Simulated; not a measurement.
# Relaxation around Be on the C site in C

Be on the C site in C, a crystal with space group Fd3̄m: charge state −1, in a supercell of 128 atoms whose total spin moment was set to 1 μB. The atoms were relaxed with PBEsol.

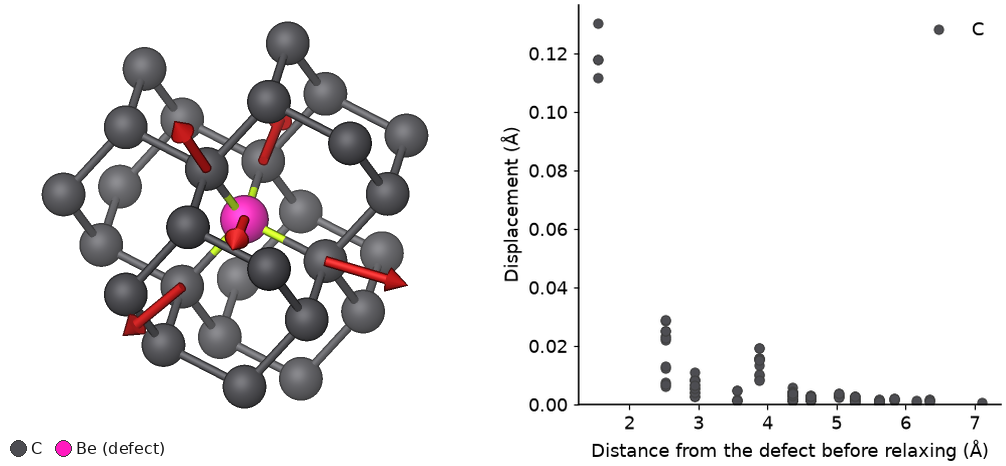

Left: the surroundings of the defect before relaxing, with arrows 12 times as long as the displacements. Right: how far each other atom moves.

The nearest neighbours of the Be atom are four C. Their distance from it grows from 1.54 to 1.66 Å on average. They don't all do so alike: afterwards they lie between 1.62 and 1.74 Å away. The largest displacement of another atom is 0.13 Å; beyond 5.0 Å, half the shortest distance between a defect and its periodic image, no atom moves by more than 0.01 Å.

The run (relaxation of atoms, PBEsol, spin-polarised, BeC127, 128 atoms, charge -1, k-mesh 1×1×1, cutoff 420 eV) took 4.6 min on 4 threads of Intel Xeon Platinum 8259CL at 2.50GHz (Skylake/Cascade Lake), shared host.
